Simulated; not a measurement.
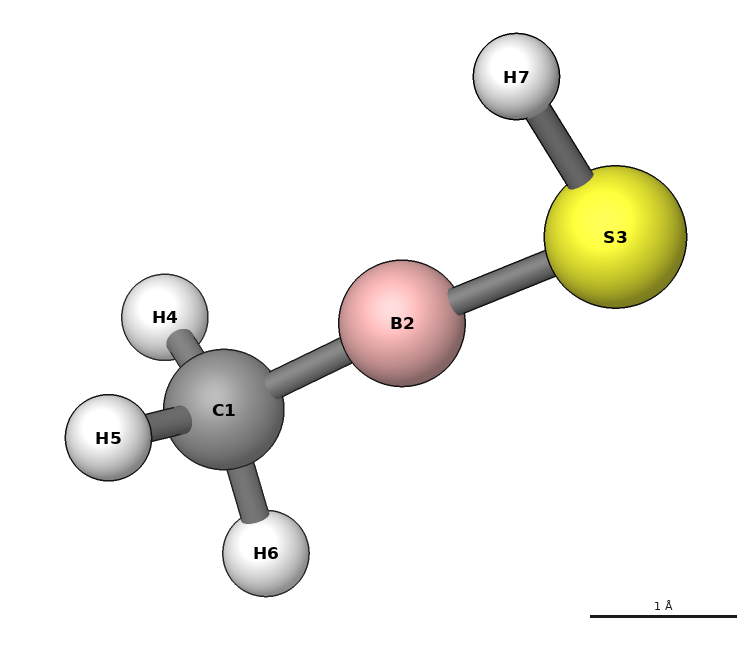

Atoms carry their numbers in the input. State: charge +1, singlet. The geometry was computed by an optimisation with PBE-D4/def2-SVP. No frequency run is at hand to confirm it as a minimum.

Which atoms are bonded, and how long are the bonds?

```
 bond  length (Å)
C1–B2       1.486
C1–H4       1.114
C1–H5       1.114
C1–H6       1.120
B2–S3       1.712
S3–H7       1.378
```

Run time: the run behind this (7 atoms in its input) took 10 s of wall time on 2 threads of Arm Neoverse V1. The host was shared, so the time is rough. The program was a development build.
